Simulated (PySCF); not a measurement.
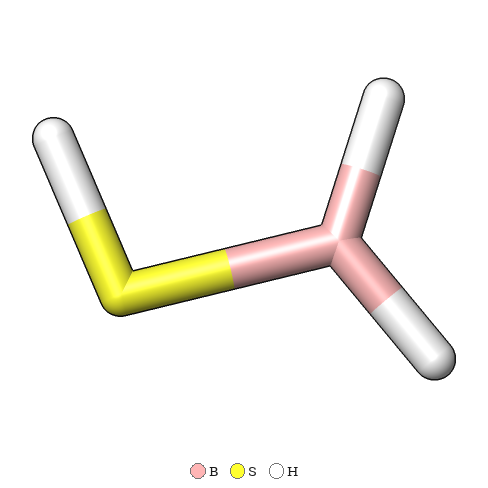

(Drawn from a calculation with PySCF.)

Description:

It has 5 atoms: 1 boron, 3 hydrogen and 1 sulfur (BH₃S). This geometry has Cs symmetry. All atoms lie on one plane. Coordination: 1 B trigonal planar; 1 S bent.

Cost: the PBE0-D4/def2-TZVP relaxation behind this (5 atoms in its input) took 3.7 s (wall time) on 4 threads of Intel Xeon 6975P-C. The host was shared with other jobs.
